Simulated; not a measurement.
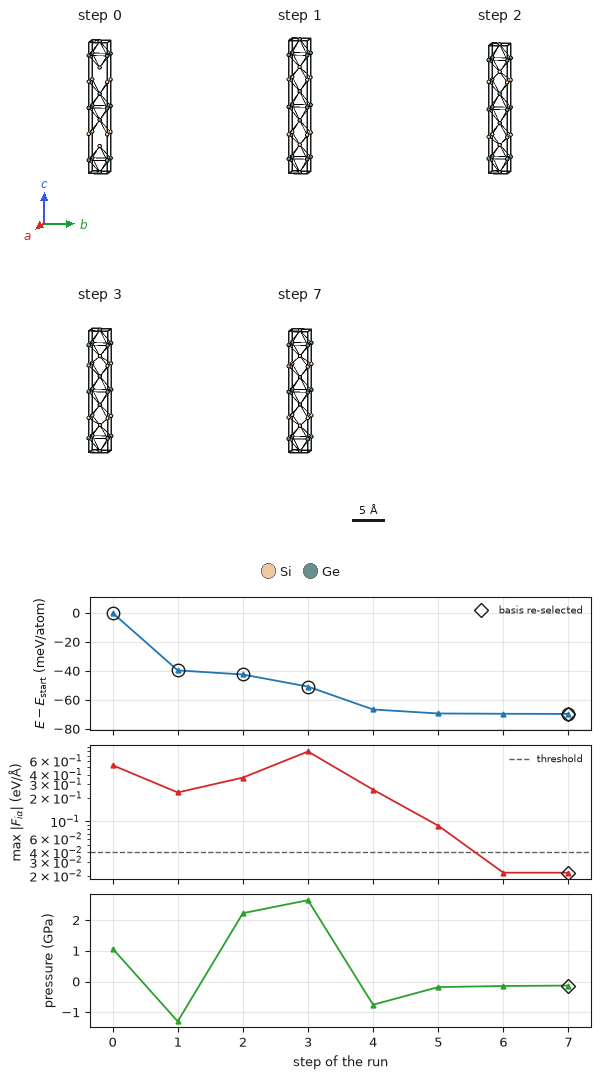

Frames of a relaxation of a crystal of Si₂Ge₃ (a generated structure, set up in I4/mmm) (coarse preliminary run), marked on the history of the run. The picture is a ball-and-stick view of the conventional cell (2 times the calculation's cell), seen slightly off an axis. Lengths and directions refer to the drawn axes.

Theory: DFT PBE, scalar-relativistic, plane waves, PAW. Settings: plane-wave cutoff 420 eV; k-point mesh 8 × 8 × 8; occupations gaussian; smearing width 0.1 eV; no spin polarisation; cell and atoms relaxed; force threshold 0.04 eV/Å; at most 70 steps.

What happens along the run?

Answer. The energy falls by 69.6 meV per atom in 6 accepted moves (7 points after the start). Largest force component: 0.53 eV/Å at the start, 0.022 eV/Å at the end. The pressure goes from 1.08 to −0.13 GPa. At 1 point the geometry stayed and the basis and grid were re-selected for the new cell (energy shift of 0.1 meV per atom at most each time). The largest moves relative to the cell, 0.25 Å, are those of Ge atoms. Largest moves by element: Ge 0.25 Å, Si 0.23 Å. The drawn cell changes as follows: a = b 2.922 → 3.042 Å (+4.1 %), c 20.665 → 19.109 Å (−7.5 %); the volume changes by +0.2 %. Near-neighbour distances that change, for instance: Si–Si 2.922 → 2.593 Å, Ge–Ge 2.922 → 3.050 Å, Ge–Si 2.922 → 2.864 Å. The space group stays I4/mmm (No. 139). From step 0 to 1: Ge atoms move most (0.20 Å), volume +2.0 %, energy −39.6 meV per atom. From step 1 to 2: Si atoms move most (0.13 Å), volume −3.4 %, energy −2.8 meV per atom. From step 2 to 3: Ge atoms move most (0.05 Å), volume −0.5 %, energy −8.3 meV per atom. From step 3 to 7: Si atoms move most (0.08 Å), volume +2.2 %, energy −18.8 meV per atom.

| step | E − E(0), meV/atom | largest force component, eV/Å | pressure, GPa | volume, Å³/atom | note |
| --- | --- | --- | --- | --- | --- |
| 0 | 0.00 | 0.5288 | 1.08 | 17.649 |  |
| 1 | -39.61 | 0.2359 | -1.29 | 18.002 |  |
| 2 | -42.45 | 0.3660 | 2.23 | 17.385 |  |
| 3 | -50.80 | 0.7927 | 2.65 | 17.304 |  |
| 4 | -66.58 | 0.2561 | -0.75 | 17.796 |  |
| 5 | -69.33 | 0.0883 | -0.18 | 17.681 |  |
| 6 | -69.53 | 0.0220 | -0.14 | 17.685 |  |
| 7 | -69.65 | 0.0219 | -0.13 | 17.685 | same geometry, new basis |

Run time: the PBE cell relaxation behind this (5 atoms in its input) took 1.7 min of wall time on one thread of Arm Neoverse V1, with a peak memory of 0.44 GiB. Launch command: `dft run input.yaml --threads 1 --pin off --max-ram 2560MiB --backend cpu --events-out ev --progress --plain --runs-dir out`. The host was shared with other jobs. The program was a development build.
